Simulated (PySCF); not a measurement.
## NMR shielding calculation of C10H17N

The run: NMR shielding calculation of C10H17N, SMILES CCCn1cccc1C(C)C. Method and program: GIAO KT2/6-31G* NMR shielding, non-relativistic, gas phase (PySCF 2.14.0).

The geometry comes from this level: GFN2-xTB. Figures and captions count atoms from 1; the log counts them from 0 in places.

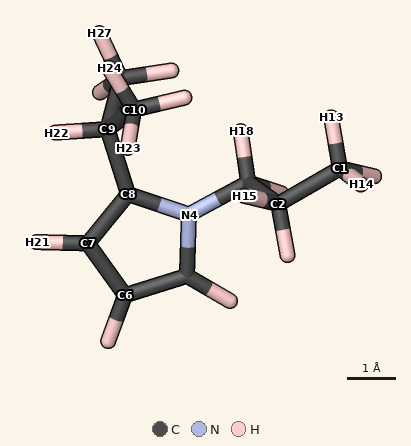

Fig. 1: The structure as given in the input (stick view, seen at a tilt; atoms are numbered from 1 in the order of the input).

## Input
```
{"job": {"xc": "KT2", "basis": "6-31G*", "scf": {"conv": 1e-06}, "kind": "nmr", "pop": false}, "charge": 0, "multiplicity": 1}
C      2.877563     1.704497     0.545914
C      2.102274     0.403664     0.386060
C      1.009270     0.532436    -0.682231
N      0.243968    -0.678609    -0.813313
C      0.734457    -1.768872    -1.466892
C     -0.160339    -2.794665    -1.362861
C     -1.239765    -2.306500    -0.606243
C     -0.969556    -1.000824    -0.270945
C     -1.887051    -0.096901     0.498891
C     -1.270722     0.465791     1.783567
C     -2.467211     1.019988    -0.376659
H      3.347600     1.988823    -0.393205
H      2.214828     2.510765     0.854018
H      3.654134     1.594027     1.298485
H      1.642541     0.126897     1.336305
H      2.783137    -0.401337     0.102967
H      1.476354     0.752611    -1.649007
H      0.348629     1.362730    -0.433374
H      1.682619    -1.725652    -1.967205
H     -0.059658    -3.777525    -1.779397
H     -2.124854    -2.849841    -0.336885
H     -2.725024    -0.737013     0.799208
H     -0.795097    -0.330881     2.351544
H     -2.049824     0.907370     2.402010
H     -0.533081     1.235904     1.577041
H     -1.703170     1.725446    -0.693631
H     -3.226202     1.569872     0.176140
H     -2.926720     0.595155    -1.266087
```

The first line tells a small driver script what to run in PySCF; the rest is the geometry in Å.

Machine: 1 CPU thread, shared host.

Launch command:
```bash
OMP_NUM_THREADS=1 python <driver script> task.json out
```

## Log
```
final grid: 214400 points
cycle   1  E = -453.7066301715  dE =  1.267e+00  |g| = 7.531e-01  |ddm| = 4.831e+00
cycle   2  E = -453.5360780657  dE =  1.706e-01  |g| = 1.089e+00  |ddm| = 2.226e+00
cycle   3  E = -453.8521567959  dE = -3.161e-01  |g| = 2.611e-01  |ddm| = 1.483e+00
cycle   4  E = -453.8695824004  dE = -1.743e-02  |g| = 5.007e-02  |ddm| = 3.425e-01
cycle   5  E = -453.8701870025  dE = -6.046e-04  |g| = 1.381e-02  |ddm| = 7.727e-02
cycle   6  E = -453.8702175128  dE = -3.051e-05  |g| = 8.237e-03  |ddm| = 2.318e-02
cycle   7  E = -453.8702340042  dE = -1.649e-05  |g| = 2.356e-03  |ddm| = 1.099e-02
cycle   8  E = -453.8702355095  dE = -1.505e-06  |g| = 4.256e-04  |ddm| = 3.185e-03
cycle   9  E = -453.8702355529  dE = -4.349e-08  |g| = 1.325e-04  |ddm| = 5.902e-04
converged SCF energy = -453.8702355529

GIAO shielding tensors (ppm)
atom      isotropic    diamagn.    paramagn.     s11        s22        s33       span
  0 C      181.722     247.873     -66.151    173.524    176.314    195.329     21.805
  1 C      163.276     249.266     -85.990    148.158    159.612    182.058     33.900
  2 C      143.054     250.057    -107.004    120.855    135.793    172.512     51.657
  3 N      111.496     327.815    -216.319     46.750    101.816    185.922    139.172
  4 C       89.830     260.055    -170.225     35.168     97.270    137.052    101.884
  5 C      100.205     258.793    -158.588     37.936     89.281    173.398    135.462
  6 C       99.889     262.656    -162.767     44.246     99.727    155.694    111.448
  7 C       78.640     251.247    -172.607     19.076     76.466    140.379    121.303
  8 C      161.186     243.350     -82.164    155.540    156.857    171.160     15.620
  9 C      170.235     252.311     -82.076    158.187    163.307    189.211     31.024
 10 C      170.536     250.334     -79.798    156.011    164.809    190.788     34.777
 11 H       31.429      29.785       1.644     27.333     29.664     37.292      9.958
 12 H       31.476      30.367       1.109     26.816     31.007     36.605      9.789
 13 H       31.173      28.850       2.323     26.964     28.398     38.158     11.194
 14 H       30.306      33.552      -3.245     26.175     31.326     33.418      7.243
 15 H       30.329      32.990      -2.660     24.982     31.689     34.317      9.335
 16 H       28.359      33.256      -4.897     24.192     28.718     32.167      7.975
 17 H       28.246      35.099      -6.853     23.238     29.309     32.191      8.953
 18 H       26.208      31.810      -5.602     22.605     26.760     29.258      6.653
 19 H       26.682      28.526      -1.844     24.149     26.536     29.360      5.211
 20 H       26.899      31.773      -4.874     23.911     27.410     29.377      5.466
 21 H       29.051      31.462      -2.412     24.873     28.287     33.991      9.117
 22 H       30.848      32.525      -1.677     28.194     28.847     35.504      7.310
 23 H       30.912      31.681      -0.769     26.775     28.568     37.393     10.618
 24 H       31.068      34.383      -3.315     26.679     31.516     35.007      8.328
 25 H       30.985      32.387      -1.402     26.400     32.100     34.455      8.055
 26 H       31.040      30.755       0.285     27.292     28.242     37.587     10.295
 27 H       30.995      30.662       0.333     27.112     29.323     36.549      9.436
```

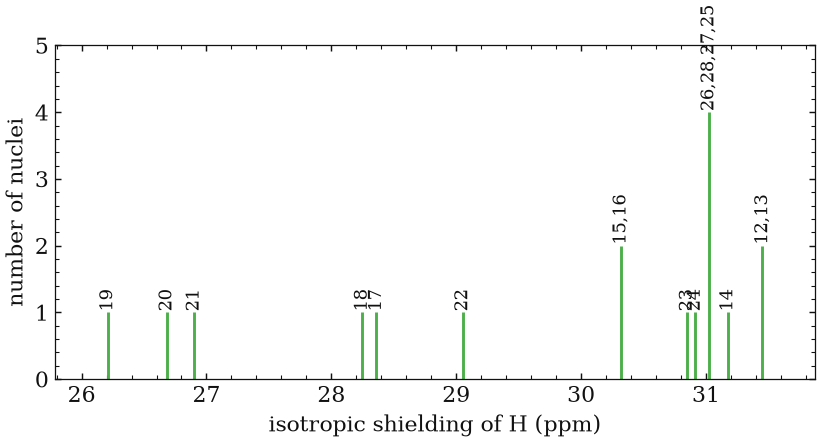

Fig. 2: Isotropic shieldings of the hydrogen nuclei in this fixed geometry, labelled by atom number; shielding grows to the right, so chemical shift grows to the left. The least shielded is H19 (26.2 ppm), the most shielded H13 (31.5 ppm).

## Results in brief

```json
{"quantity": "outcome", "value": "converged"}
{"quantity": "total energy", "value": "−453.870236 hartree"}
{"quantity": "HOMO", "value": "−4.36 eV"}
{"quantity": "LUMO", "value": "0.63 eV"}
{"quantity": "dipole moment", "value": "1.92 D"}
{"quantity": "isotropic shielding, C", "value": "78.6 to 181.7 ppm"}
{"quantity": "isotropic shielding, N", "value": "111.5 ppm"}
{"quantity": "isotropic shielding, H", "value": "26.2 to 31.5 ppm"}
{"quantity": "wall time", "value": "89 s"}
{"quantity": "peak memory", "value": "0.77 GiB"}
```

Hardware used: one thread of Arm Neoverse N1. The machine was shared with other jobs.
